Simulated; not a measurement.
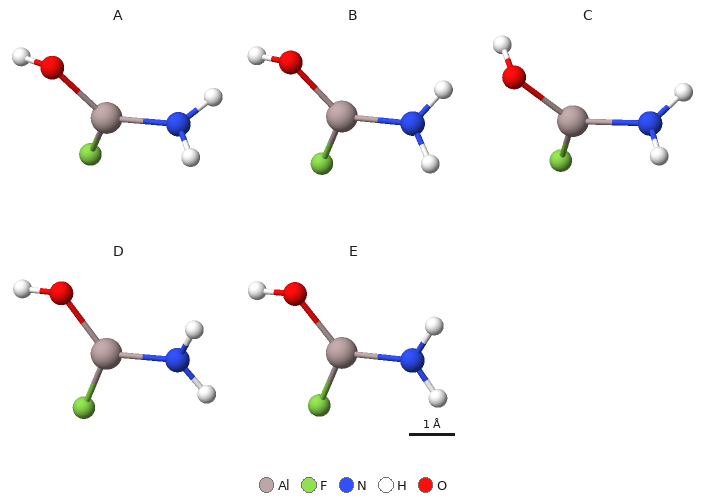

5 geometries from one relaxation of AlNH3OF, in shuffled order. Style: ball-and-stick. Shown from a free direction.

The run prepares the start of a later molecular dynamics calculation, from a guessed geometry.

Computed with RKS B3LYP-D4/cc-pVDZ. Settings: no spin polarisation; force threshold 0.02 eV/Å; at most 40 steps.

Order the frames from highest to lowest energy.

Answer. C, A, B, E, D. They are steps 0, 2, 4, 6, 10, at +90.0 kJ/mol, +55.0 kJ/mol, +19.6 kJ/mol, +2.78 kJ/mol relative to the last. Over 10 geometry steps the energy falls by 90.0 kJ/mol. The largest force component goes from 1.9 to 0.005 eV/Å. The largest moves after the best rigid fit, 1.01 Å, are those of H atoms. By element the largest moves are H 1.01 Å, O 0.67 Å, F 0.48 Å, Al 0.12 Å, N 0.07 Å. Among the contacts that change: Al–N 1.920 → 1.767 Å, Al–O 1.780 → 1.720 Å, H–O 1.010 → 0.964 Å, H–N 1.060 → 1.014 Å. Among the angles between lasting bonds that change: Al–O–H 109.5° → 121.3°, H–N–H 120.0° → 111.0°, Al–N–H 120.0° → 124.8°. Among other motions, groups turn about Al–N by about 90°, Al–O by about 65°. Cost: 19 s on 1 thread of Intel(R) Xeon(R) 6975P-C (Granite Rapids) (shared host), peak memory 0.16 GiB.
